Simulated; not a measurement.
```sh
dft run in.yaml --threads 2 --pin off --events-out ev --progress --plain --max-ram 4352MiB
```

```yaml
crystal:
  periodic: [false, false, false]
  atoms:
    - {symbol: O, position_ang: [1.326678, -2.217132, 1.109345]}
    - {symbol: C, position_ang: [1.011116, -1.650440, 0.164779]}
    - {symbol: Si, position_ang: [-0.409005, 0.653095, 0.134365]}
    - {symbol: H, position_ang: [-1.331580, 0.028622, -0.916974]}
    - {symbol: H, position_ang: [0.621582, 1.231829, -0.840032]}
    - {symbol: H, position_ang: [-1.218790, 1.954028, 0.348516]}
basis:
  gaussian: {orbitals: "def2-TZVPPD.json"}
total_charge: -1
hamiltonian: {xc: {name: wB97M-V}}
```

Work out the structure from the coordinates.

Formula CH₃OSi⁻. Judged by distances it falls into 2 fragments: CO, SiH3. This geometry has Cs symmetry. Coordination: 1 Si trigonal pyramidal.

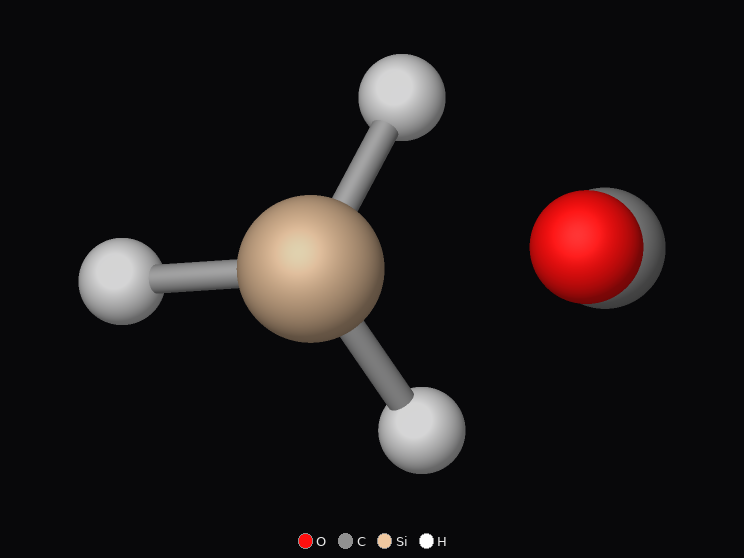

The wB97M-V/def2-TZVPPD run behind this (6 atoms in its input) took 6.5 s (wall time) on 2 threads of Intel Xeon Platinum 8259CL. The host was shared, so the time is rough. The program was a development build.
